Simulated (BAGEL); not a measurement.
# [CH3BNO2]− (SMILES N#C[BH-](O)O) at B3LYP/6-31G(d) (density fitting with qzvpp-jkfit, spherical functions)

Aim: the energy change on altering one bond length of [CH3BNO2]− at B3LYP/6-31G* (density fitting with qzvpp-jkfit, spherical functions), from 2 runs. 

The calculation is run with BAGEL 1.2.2.

6 further runs of the same task are left out: 6 that didn't finish.

## 1. The system as given

[CH3BNO2]−: 8 atoms, total charge -1, spin state singlet. SMILES: `N#C[BH-](O)O`. The coordinates come from a GFN2-xTB relaxation. This is one conformer, not always the lowest.

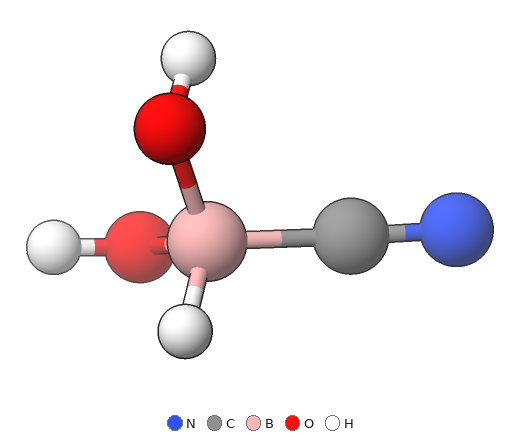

Viewed from a chosen angle; nitrogen blue, carbon grey, boron pink, oxygen red, hydrogen white.

## 2. A single-point energy at B3LYP/6-31G(d) (density fitting with qzvpp-jkfit, spherical functions)

Input file input.json:

```json
{ "bagel": [

{
  "title": "molecule",
  "basis": "6-31gs.json",
  "df_basis": "qzvpp-jkfit",
  "angstrom": true,
  "geometry": [
    { "atom": "N", "xyz": [       1.573620,      -1.456890,       1.448180 ] },
    { "atom": "C", "xyz": [       0.859680,      -0.721240,       0.916230 ] },
    { "atom": "B", "xyz": [      -0.040770,       0.331500,       0.143970 ] },
    { "atom": "O", "xyz": [       0.506660,       0.546850,      -1.236450 ] },
    { "atom": "O", "xyz": [      -1.436340,      -0.221500,       0.091390 ] },
    { "atom": "H", "xyz": [       0.008410,       1.410160,       0.720920 ] },
    { "atom": "H", "xyz": [       0.481710,      -0.300990,      -1.680230 ] },
    { "atom": "H", "xyz": [      -1.952960,       0.412120,      -0.404000 ] }
  ]
},

{ "title": "ks", "xc_func": "b3lyp", "charge": -1 },

{ "title": "print", "file": "orbitals.molden", "orbitals": true }

]}
```

The basis set 6-31G* is read from a file made from the Basis Set Exchange's data (not shown).

The run is started by

```bash
$ BAGEL_NUM_THREADS=1 BAGEL input.json > input.out
```

The log of the run:

```text
* using 1 threads per process

  ===============================================================
  ===============================================================

  *** Geometry ***

  { "atom" : "N", "xyz" : [      2.973711,     -2.753123,      2.736664 ] },
  { "atom" : "C", "xyz" : [      1.624560,     -1.362946,      1.731424 ] },
  { "atom" : "B", "xyz" : [     -0.077044,      0.626444,      0.272064 ] },
  { "atom" : "O", "xyz" : [      0.957449,      1.033397,     -2.336552 ] },
  { "atom" : "O", "xyz" : [     -2.714289,     -0.418574,      0.172702 ] },
  { "atom" : "H", "xyz" : [      0.015893,      2.664816,      1.362341 ] },
  { "atom" : "H", "xyz" : [      0.910300,     -0.568789,     -3.175175 ] },
  { "atom" : "H", "xyz" : [     -3.690560,      0.778794,     -0.763449 ] },

  Number of auxiliary basis functions:      435

  Since a DF basis is specified, we compute 2- and 3-index integrals:
    o Being stored without compression. Storage requirement is 0.020 GB

  Number of basis functions:       76
  Number of electrons      :       37

    * METHOD: MOLECULE                             0.18

  *** Kohn-Sham DFT ***

    * Removing 15228 points whose weight is below 1.00e-10
    * Grid points: 104020

  === Nuclear Repulsion ===
   142.8156377001

       - DIIS with orbital gradients will be used.

  === KS iteration (b3lyp / 6-31gs.json) ===
      0       -240.30897391          0.14253648           0.27
      1       -176.42111630          0.28476164           0.26
      2       -217.94355259          0.18209584           0.26
      3       -216.07777754          0.22527854           0.26
      4       -264.57357387          0.07187624           0.26
      5       -261.54032380          0.10267979           0.26
      6       -266.12835593          0.08912281           0.26
      7       -265.95432678          0.08447428           0.26
      8       -269.84941946          0.02295226           0.26
      9       -270.00172887          0.01217421           0.26
     10       -270.04360361          0.00681971           0.26
     11       -270.05792914          0.00160643           0.26
     12       -270.05875065          0.00039004           0.26
     13       -270.05878441          0.00024088           0.26
     14       -270.05880633          0.00003712           0.26
     15       -270.05880679          0.00000634           0.27
     16       -270.05880677          0.00000892           0.26
     17       -270.05880680          0.00000259           0.26
     18       -270.05880680          0.00000139           0.26
     19       -270.05880680          0.00000024           0.26
     20       -270.05880680          0.00000019           0.26
     21       -270.05880680          0.00000003           0.26
     22       -270.05880680          0.00000001           0.26
    * SCF iteration converged.

    * Permanent dipole moment:
           (    0.685900,    -0.071877,     0.912522) a.u.

    * METHOD: KS                                   6.52

    * METHOD: PRINT                                0.02

  ===============================================================
```

Wall time 6.9 s (1 thread of Arm Neoverse V1, shared host); peak memory 0.38 GiB.

## 3. The distorted shape

Input file job.json:

```json
{ "bagel" : [

{
  "title" : "molecule",
  "basis" : "6-31gs.json",
  "df_basis" : "qzvpp-jkfit",
  "angstrom" : "true",
  "geometry" : [
    { "atom" : "N", "xyz" : [       1.680730,      -1.567257,       1.527987 ] },
    { "atom" : "C", "xyz" : [       0.859680,      -0.721240,       0.916230 ] },
    { "atom" : "B", "xyz" : [      -0.040770,       0.331500,       0.143970 ] },
    { "atom" : "O", "xyz" : [       0.506660,       0.546850,      -1.236450 ] },
    { "atom" : "O", "xyz" : [      -1.436340,      -0.221500,       0.091390 ] },
    { "atom" : "H", "xyz" : [       0.008410,       1.410160,       0.720920 ] },
    { "atom" : "H", "xyz" : [       0.481710,      -0.300990,      -1.680230 ] },
    { "atom" : "H", "xyz" : [      -1.952960,       0.412120,      -0.404000 ] }
  ]
},

{
  "title" : "ks",
  "xc_func" : "b3lyp",
  "charge" : -1
},

{
  "title" : "print",
  "file" : "orbitals.molden",
  "orbitals" : "true"
}

]}
```

The basis set 6-31G* is read from a file made from the Basis Set Exchange's data (not shown).

The run is started by

```bash
$ BAGEL_NUM_THREADS=1 BAGEL job.json > job.out
```

The log of the run:

```text
* using 1 threads per process

  ===============================================================
  ===============================================================

  *** Geometry ***

  { "atom" : "N", "xyz" : [      3.176119,     -2.961686,      2.887477 ] },
  { "atom" : "C", "xyz" : [      1.624560,     -1.362946,      1.731424 ] },
  { "atom" : "B", "xyz" : [     -0.077044,      0.626444,      0.272064 ] },
  { "atom" : "O", "xyz" : [      0.957449,      1.033397,     -2.336552 ] },
  { "atom" : "O", "xyz" : [     -2.714289,     -0.418574,      0.172702 ] },
  { "atom" : "H", "xyz" : [      0.015893,      2.664816,      1.362341 ] },
  { "atom" : "H", "xyz" : [      0.910300,     -0.568789,     -3.175175 ] },
  { "atom" : "H", "xyz" : [     -3.690560,      0.778794,     -0.763449 ] },

  Number of auxiliary basis functions:      435

  Since a DF basis is specified, we compute 2- and 3-index integrals:
    o Being stored without compression. Storage requirement is 0.020 GB

  Number of basis functions:       76
  Number of electrons      :       37

    * METHOD: MOLECULE                             0.18

  *** Kohn-Sham DFT ***

    * Removing 14997 points whose weight is below 1.00e-10
    * Grid points: 104251

  === Nuclear Repulsion ===
   139.0515640040

       - DIIS with orbital gradients will be used.

  === KS iteration (b3lyp / 6-31gs.json) ===
      0       -238.90094912          0.13713739           0.28
      1       -145.04019844          0.25972910           0.26
      2       -217.92247385          0.17844031           0.27
      3       -235.45012470          0.19600598           0.27
      4       -266.21035615          0.08341914           0.27
      5       -267.70428713          0.07270176           0.27
      6       -269.97463299          0.01011610           0.27
      7       -270.00020562          0.00665480           0.27
      8       -270.01478295          0.00321436           0.27
      9       -270.01807477          0.00106895           0.26
     10       -270.01836423          0.00048814           0.27
     11       -270.01845147          0.00007084           0.27
     12       -270.01845349          0.00001646           0.27
     13       -270.01845354          0.00001093           0.27
     14       -270.01845359          0.00000165           0.27
     15       -270.01845359          0.00000164           0.27
     16       -270.01845359          0.00000073           0.27
     17       -270.01845359          0.00000016           0.27
     18       -270.01845359          0.00000006           0.27
     19       -270.01845359          0.00000002           0.27
     20       -270.01845359          0.00000001           0.27
    * SCF iteration converged.

    * Permanent dipole moment:
           (    0.772301,    -0.174640,     0.994005) a.u.

    * METHOD: KS                                   6.19

    * METHOD: PRINT                                0.02

  ===============================================================
```

It took 6.6 s on 1 thread of Arm Neoverse V1, shared host; peak memory 0.38 GiB.

## 4. Results

Level: B3LYP/6-31G* (density fitting with qzvpp-jkfit, spherical functions).

```
                                                              quantity          value
                                             first shape: total energy  -270.05881 Eh
                                              first shape: HOMO energy       -1.42 eV
                                              first shape: LUMO energy        6.40 eV
    first shape: HOMO–LUMO gap (to an unbound level, set by the basis)        7.82 eV
                                         distorted shape: total energy  -270.01845 Eh
                                          distorted shape: HOMO energy       -1.54 eV
                                          distorted shape: LUMO energy        5.17 eV
distorted shape: HOMO–LUMO gap (to an unbound level, set by the basis)        6.71 eV
     energy change with the N1–C2 bond stretched from 1.155 to 1.328 Å       1.098 eV
```

With the N1–C2 bond stretched from 1.155 to 1.328 Å the energy rises by 1.10 eV (106 kJ/mol). The first shape isn't relaxed at this level, so the change isn't measured from a minimum.
